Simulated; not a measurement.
# H7OPSi2: shift of H6 from Si3 to P2, part 4 of 4

How high is the barrier for the shift of H6 from Si3 to P2? Relax the two ends, then run a nudged elastic band between them. SMILES of the start: OP([SiH3])[SiH3].

UKS LDA/cc-pVDZ. Earlier steps stand in the parts before.

### Step 9. Dynamics from the top

It starts at the highest inner image of the first converged band: 200 steps of 0.5 fs at constant energy, with velocities drawn for 300 K.

File input.yaml:

```yaml
crystal:
  periodic: [false, false, false]
  atoms:
    - { symbol: O, position_ang: [-0.586186, 1.697091, -0.074129] }
    - { symbol: P, position_ang: [0.33976, 0.300787, 0.194857] }
    - { symbol: Si, position_ang: [0.236382, -0.064988, 2.384566] }
    - { symbol: Si, position_ang: [-0.280044, -0.707334, -1.785577] }
    - { symbol: H, position_ang: [-0.058433, 2.321434, -0.617629] }
    - { symbol: H, position_ang: [1.315911, 0.968093, 1.28087] }
    - { symbol: H, position_ang: [1.332457, -1.120014, 2.309773] }
    - { symbol: H, position_ang: [-1.012241, -0.746677, 2.966081] }
    - { symbol: H, position_ang: [-1.779131, -0.895311, -1.802235] }
    - { symbol: H, position_ang: [0.131344, 0.223166, -2.904502] }
    - { symbol: H, position_ang: [0.42578, -2.033346, -1.931474] }
magnetization:
  spin_polarized: true
basis:
  gaussian: { orbitals: cc-pVDZ }
hamiltonian:
  xc: lda
md:
  timestep: 0.5
  n_steps: 200
  ensemble: nve
  temperature: 300.0
  initial_velocities: maxwell_boltzmann
  seed: 9365
```

The run is started by

```
$ dft run input.yaml --threads 2 --pin off --max-ram 3072MiB --backend cpu --events-out ev --progress --plain --runs-dir out
```

Standard output, cut to the lines that bear on the results:

```text
Warning: RAYON_NUM_THREADS=2 ignored (pool sized by the plan → 2); use --threads N
[...]
Functional definition: SPW92
[...]
1279 factors; their error is unknown
[...]
mean field -27088.64116403 eV, -995.4892014375 hartree, gradient 1.1e-5 eV, S^2 0.000000; 0 other end points of the search recorded, 0 dependent functions left out
[...]
reference -27088.64120431 eV, -995.4892029179 hartree; 29, 29 occupied and 74, 74 virtual orbitals, 1279 factors
[...]
md step    75: t =    37.50 fs  T =   361.0 K  F+E_penalty+E_count = -27088.71122173 eV  E_kin = 0.419983 eV  conserved = -27088.29123889 eV  (28 SCF iters)
[...]
md step    98: t =    49.00 fs  T =   816.5 K  F+E_penalty+E_count = -27089.24205093 eV  E_kin = 0.949913 eV  conserved = -27088.29213816 eV  (27 SCF iters)
md step    99: t =    49.50 fs  T =   830.4 K  F+E_penalty+E_count = -27089.25843406 eV  E_kin = 0.966051 eV  conserved = -27088.29238346 eV  (28 SCF iters)
```

### Step 10. More of the same log: dynamics from the highest image of the converged band

The log, continued, cut to the lines that bear on the results:

```text
md step   100: t =    50.00 fs  T =   836.7 K  F+E_penalty+E_count = -27089.26587744 eV  E_kin = 0.973333 eV  conserved = -27088.29254418 eV  (28 SCF iters)
[...]
md step   125: t =    62.50 fs  T =   458.1 K  F+E_penalty+E_count = -27088.82447907 eV  E_kin = 0.532957 eV  conserved = -27088.29152191 eV  (28 SCF iters)
[...]
Atom 7 at     0.106947    -1.376736     1.251245 Å, force     0.100983    -0.556684     0.687324 eV/Å
Atom 8 at    -1.640790    -0.277908    -2.079628 Å, force     0.205096     0.045536     0.188897 eV/Å
Atom 9 at     0.722856    -0.670473    -2.740440 Å, force    -0.296016    -0.035748     0.407575 eV/Å
Atom 10 at    -0.450424    -2.234982    -1.170981 Å, force     0.120781     0.122184     0.001142 eV/Å
Dipole moment:    -0.035257     0.117341    -0.400951 e Å
```

It took 3.8 min on 2 threads of Intel Xeon Platinum 8488C (Sapphire Rapids), shared host; peak memory 0.19 GiB.

### Step 11. What the atoms did

The trajectory, every 8 steps (energies from step 0):

```
time (fs)  T (K)  potential energy change (meV/atom)  total energy change (meV/atom)  H6–Si3 (Å)  H6–P2 (Å)
      0.0    300                                 0.0                            0.00        1.86       1.61
      4.0    240                                 6.4                            0.06        1.92       1.60
      8.0    235                                 7.0                            0.05        1.99       1.57
     12.0    222                                 8.4                            0.11        2.07       1.52
     16.0    385                                -8.9                            0.10        2.23       1.47
     20.0    633                               -35.1                            0.08        2.49       1.48
     24.0    917                               -65.2                           -0.01        2.83       1.52
     28.0    936                               -67.3                            0.00        3.13       1.52
     32.0    783                               -51.1                           -0.03        3.31       1.49
     36.0    449                               -15.7                            0.04        3.41       1.45
     40.0    359                                -6.2                            0.07        3.47       1.46
     44.0    557                               -27.1                            0.06        3.47       1.49
     48.0    779                               -50.6                            0.04        3.35       1.52
     52.0    782                               -51.0                            0.05        3.13       1.51
     56.0    603                               -31.9                            0.06        2.87       1.46
     60.0    446                               -15.4                            0.05        2.69       1.42
     64.0    520                               -23.3                            0.03        2.68       1.44
     68.0    706                               -42.9                            0.00        2.81       1.48
     72.0    795                               -52.3                            0.00        2.99       1.48
     76.0    713                               -43.6                            0.04        3.17       1.47
     80.0    520                               -23.1                            0.10        3.30       1.48
     84.0    454                               -16.2                            0.07        3.34       1.47
     88.0    550                               -26.4                            0.07        3.31       1.44
     92.0    865                               -59.7                            0.01        3.26       1.45
     96.0   1122                               -87.0                           -0.03        3.18       1.49
    100.0   1021                               -76.3                           -0.03        3.05       1.49
```

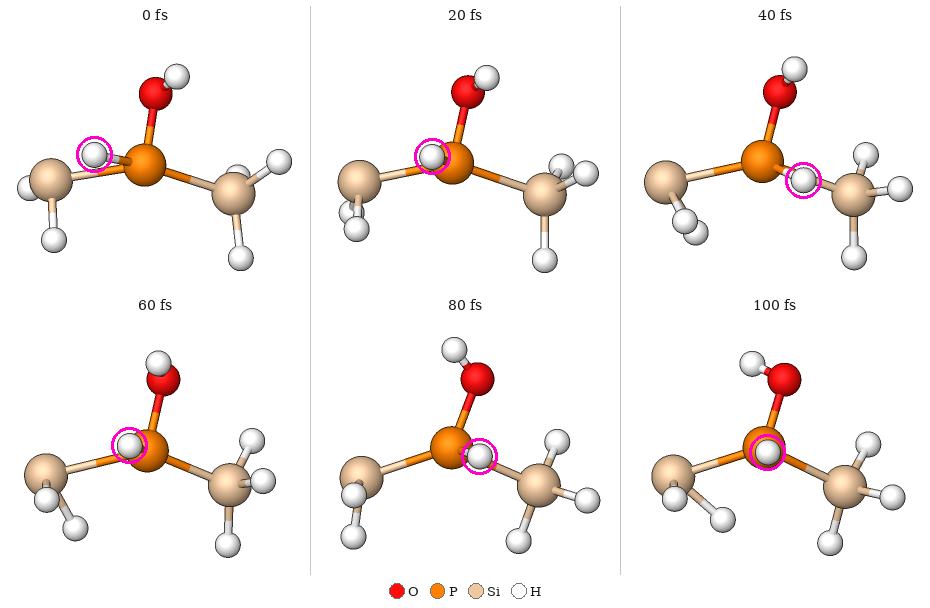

Six frames of the run, seen from a chosen angle. Sticks join atoms within a bonding distance in each frame.

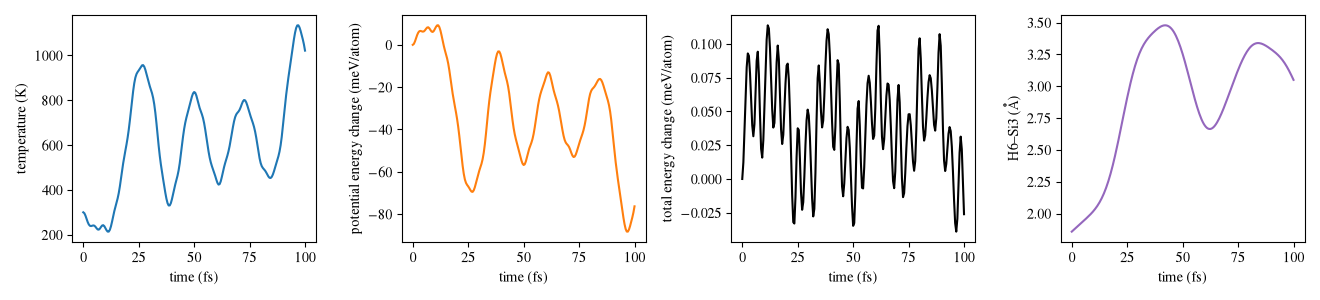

Time series of the run, each on its own scale.

The last frame stands with the bonds of end B.

### Step 12. Dynamics from the top

It starts at the highest inner image of the first converged band: 200 steps of 0.5 fs at constant energy, with velocities drawn for 100 K.

Edit input.yaml of step 9 so:

```diff
@@ -24,4 +24,4 @@
   ensemble: nve
-  temperature: 300.0
+  temperature: 100.0
   initial_velocities: maxwell_boltzmann
-  seed: 9365
+  seed: 9366
```

The run is started by

```
$ dft run input.yaml --threads 2 --pin off --max-ram 3072MiB --backend cpu --events-out ev --progress --plain --runs-dir out
```

Standard output, cut to the lines that bear on the results:

```text
Warning: RAYON_NUM_THREADS=2 ignored (pool sized by the plan → 2); use --threads N
[...]
[... 1 set-up line as earlier in the session ...]
[...]
1279 factors; their error is unknown
[...]
mean field -27088.64116403 eV, -995.4892014375 hartree, gradient 1.1e-5 eV, S^2 0.000000; 0 other end points of the search recorded, 0 dependent functions left out
[...]
reference -27088.64120431 eV, -995.4892029179 hartree; 29, 29 occupied and 74, 74 virtual orbitals, 1279 factors
[...]
md step    75: t =    37.50 fs  T =   673.9 K  F+E_penalty+E_count = -27089.30892489 eV  E_kin = 0.783994 eV  conserved = -27088.52493046 eV  (27 SCF iters)
[...]
md step    98: t =    49.00 fs  T =   599.3 K  F+E_penalty+E_count = -27089.22260467 eV  E_kin = 0.697222 eV  conserved = -27088.52538261 eV  (27 SCF iters)
md step    99: t =    49.50 fs  T =   620.6 K  F+E_penalty+E_count = -27089.24737907 eV  E_kin = 0.721956 eV  conserved = -27088.52542314 eV  (27 SCF iters)
```

### Step 13. More of the same log: dynamics from the highest image of the converged band

Output, continued, cut to the lines that bear on the results:

```text
md step   100: t =    50.00 fs  T =   635.2 K  F+E_penalty+E_count = -27089.26429656 eV  E_kin = 0.738911 eV  conserved = -27088.52538527 eV  (27 SCF iters)
[...]
md step   125: t =    62.50 fs  T =   485.6 K  F+E_penalty+E_count = -27089.08932926 eV  E_kin = 0.564928 eV  conserved = -27088.52440141 eV  (28 SCF iters)
[...]
Atom 7 at    -0.864086    -1.166132     1.670810 Å, force     0.281997    -0.150026     0.750108 eV/Å
Atom 8 at    -1.683552    -1.156216    -1.257720 Å, force     0.249069     0.244646    -0.044911 eV/Å
Atom 9 at    -0.347808    -0.315367    -3.153798 Å, force     0.279909     0.175521     0.790508 eV/Å
Atom 10 at     0.503853    -2.072698    -1.551804 Å, force     0.075169     0.237939    -0.120714 eV/Å
Dipole moment:     0.102007     0.060585    -0.747919 e Å
```

Wall time 3.8 min (2 threads of Intel Xeon Platinum 8488C (Sapphire Rapids), shared host); peak memory 0.19 GiB.

### Step 14. What the atoms did

The trajectory, every 15 steps (energies from step 0):

```
time (fs)  T (K)  potential energy change (meV/atom)  total energy change (meV/atom)  H6–Si3 (Å)  H6–P2 (Å)
      0.0    100                                 0.0                            0.00        1.86       1.61
      7.5     65                                 3.7                            0.02        1.93       1.58
     15.0     61                                 4.1                            0.02        2.01       1.55
     22.5    235                               -14.3                            0.03        2.21       1.49
     30.0    842                               -78.6                           -0.03        2.75       1.49
     37.5    674                               -60.7                           -0.01        3.29       1.52
     45.0    317                               -23.0                            0.05        3.39       1.42
     52.5    651                               -58.3                            0.00        3.35       1.58
     60.0    548                               -47.4                            0.00        2.87       1.41
     67.5    576                               -50.3                            0.00        2.78       1.50
     75.0    668                               -60.0                            0.00        2.98       1.43
     82.5    371                               -28.6                            0.03        3.25       1.50
     90.0    553                               -47.9                            0.03        3.14       1.40
     97.5    763                               -70.1                           -0.02        2.94       1.54
    100.0    652                               -58.4                           -0.01        2.82       1.54
```

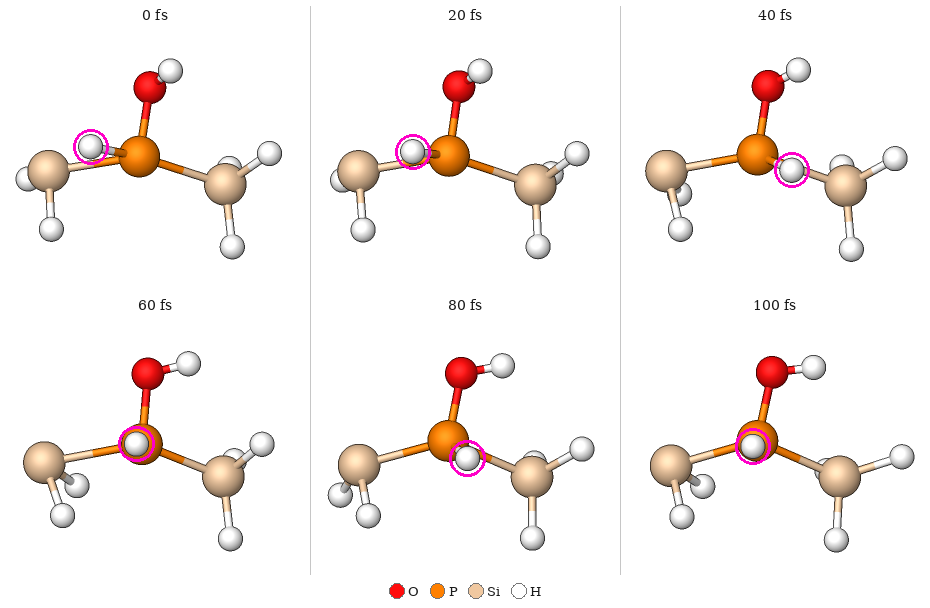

Six frames of the run, seen from a chosen angle. Sticks join atoms within a bonding distance in each frame.

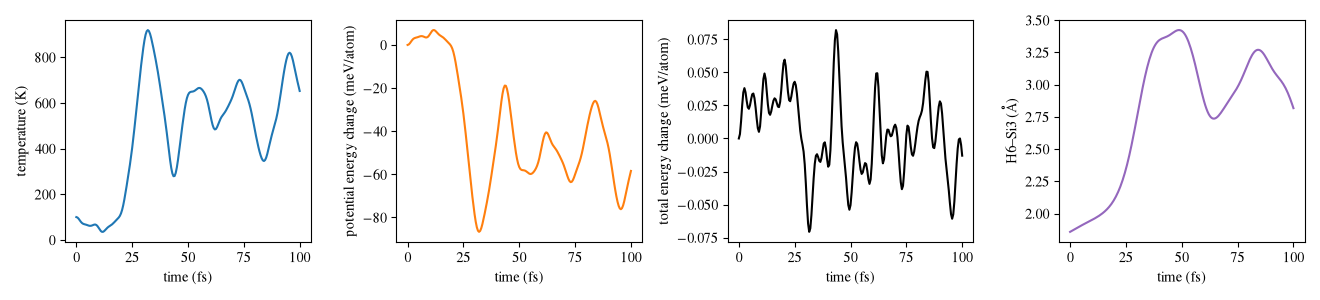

Time series of the run, each on its own scale.

The last frame stands with the bonds of end B.

### Step 15. Summary of results

This closing draws on all 4 parts.

| quantity | value |
| --- | --- |
| end A | 8 moves, 0.706 eV lower |
| end B | 10 moves, 2.159 eV lower |
| first band: barrier forwards | 2.25 eV |
| first band: barrier backwards | 1.25 eV |
| first band: second end relative to first | +0.998 eV |
| first band: highest image | 3 of 0 to 6, climbing |
| first band: band iterations | 13 |
| imaginary modes at the top | 824i cm⁻¹ |
| second band | not converged, 6 iterations, 5 inner images |
| time, first and second band | 85 s and 37 s |
| trajectory at 300 K, after 100 fs | with the bonds of end B, at 1021 K |
| trajectory at 100 K, after 100 fs | with the bonds of end B, at 652 K |

In words: In the first band: along this path the system climbs 2.25 eV from the first end (87 kT at 300 K), which at an assumed attempt frequency of 10^13 s⁻¹ means a rate near 10^-25 s⁻¹. Going back costs 1.25 eV, since the second end is 1.00 eV above the first. By distance, end A alone has Si3–H6 and end B alone has P2–H6. One imaginary mode, as a first-order saddle point has. As for the second band: the cap on iterations is too low for the band to settle. Zero-point energy and entropy are left out. Tunnelling, which matters where hydrogen moves, is missing too. Semilocal functionals tend to give barriers that are too low.
